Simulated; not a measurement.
# 71SiO₂–11Na₂O–11K₂O–7B₂O₃ (mol %) glass: how the network is joined

A 71SiO₂–11Na₂O–11K₂O–7B₂O₃ (mol %) glass at 2.31 g/cm³. The cell comes from a melt at 3000 K, run with Guillot and Sator's pair potential (2007) with the boron terms of Wang and co-workers (2018) and cooled to 300 K at 20 K/ps; the structure is a snapshot at 300 K.

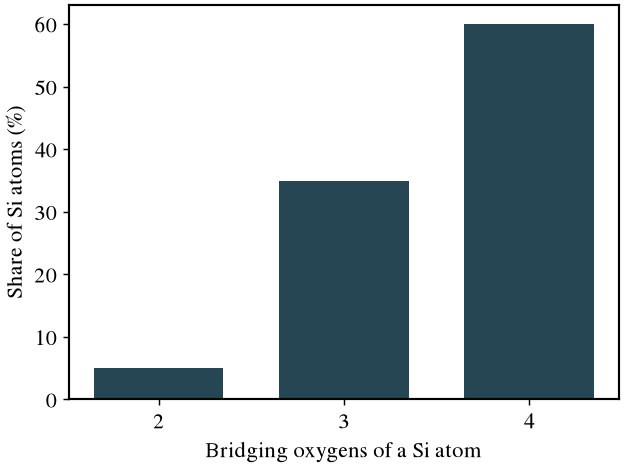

All 20 Si atoms have four oxygen neighbours. Bonds to Na and K aren't counted here. An oxygen bridges where it is bound to two or more Si or B atoms: 43 of the 52 oxygens do, 9 hang on one such atom. On average a Si atom has 3.55 bridging oxygens. Neighbouring units (each a Si or B atom with its oxygens) share one corner each, never an edge.

Unless a measurement is named, the values are calculated.

Run time: 9.9 s on 4 threads of Arm Neoverse V2, shared host (SCF, PBE, K3Na3Si10B2O26, 88 atoms, k-mesh 1×1×1, cutoff 420 eV).
